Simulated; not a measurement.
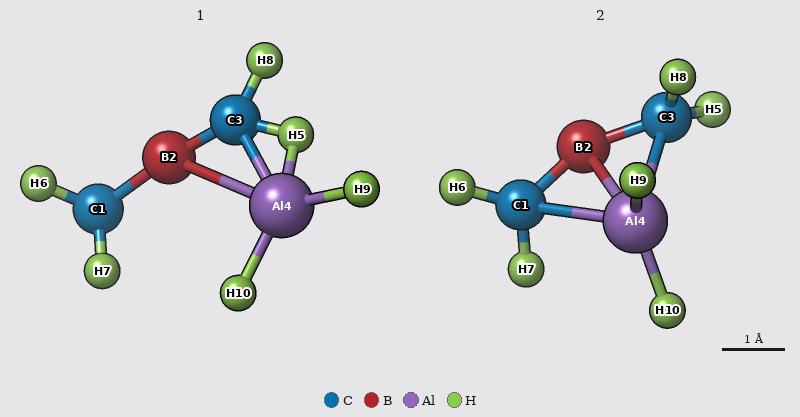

Two geometries of C₂H₆AlB, drawn at one scale. One is the start of a relaxation, the other its converged end. A ball-and-stick model, seen at a tilt.

Computed with RKS PBE-D4/def2-SVP. (force threshold 0.03 eV/Å; at most 250 steps)

**Which geometry has the lower energy?**

Structure 2 is the relaxed one. After 25 accepted moves (26 points after the start) the energy has fallen by 110.8 kcal/mol. The largest force component goes from 7 to 0.03 eV/Å. The line search rejected the trial step at point 12 of the run, counted from 0. The atom that moves furthest after the best rigid fit is H9 (2.07 Å). By element the largest moves are H 2.07 Å, C 0.95 Å, Al 0.81 Å, B 0.31 Å. Near-neighbour distances that change, for instance: Al4–H5 1.405 → 3.098 Å, C1–Al4 3.710 → 2.232 Å, B2–Al4 2.591 → 2.182 Å, C3–Al4 1.918 → 2.233 Å. Bonds break, among them: Al4–H5 (1.40 → 3.10 Å). Among the angles between lasting bonds that change: Al4–C3–H5 45.9° → 133.5°, H5–C3–H8 78.2° → 112.9°, B2–C3–Al4 102.9° → 68.9°.

Run time: the run behind this (10 atoms in its input) took 44 s of wall time on 2 threads of Arm Neoverse V1. The command was `dft run in.yaml --threads 2 --pin off --events-out ev --progress --plain --max-ram 4352MiB`. The host was shared, and the program was a development build.
